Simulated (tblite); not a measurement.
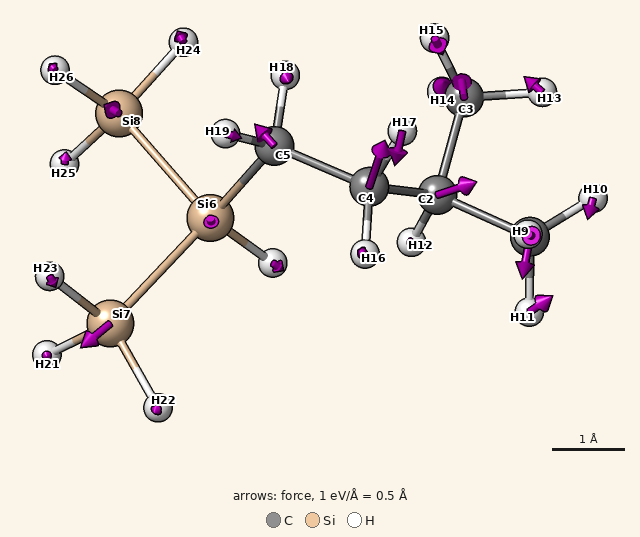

Starting geometry of C5H18Si3 with the computed forces as purple arrows. A ball-and-stick model, seen at a tilt.

Theory: GFN2-xTB geometry optimisation, gas phase (tblite). 

Q: What follows when this structure is relaxed?

A: It isn't relaxed: the largest force vector, on a C atom, is 1.94 eV/Å. The final displacements have little in common with the starting forces (cosine between the two patterns 0.10). The atom that moves furthest after the best rigid fit is an H atom (1.72 Å). By element the largest moves are H 1.72 Å, Si 1.03 Å, C 0.71 Å. Among the contacts that change: Si–Si 2.229 → 2.325 Å, C–Si 1.868 → 1.919 Å, C–H 1.140 → 1.095 Å, H–Si 1.450 → 1.483 Å. Bond angles that change, for instance: Si–Si–Si 106.0° → 116.3°, Si–Si–H 106.4° → 114.7°, C–Si–H 114.0° → 106.2°. Among other motions, groups turn about C–C by about 50°, C–C by about 45°, C–Si by about 40°. The energy falls by 105.4 kJ/mol in 265 geometry steps.

Timing: the GFN2-xTB geometry optimisation behind this (26 atoms in its input) needed 12 s (wall time) on one thread of Intel Xeon at 2.5 GHz, with a peak memory of 0.18 GiB. The host was shared with other jobs.
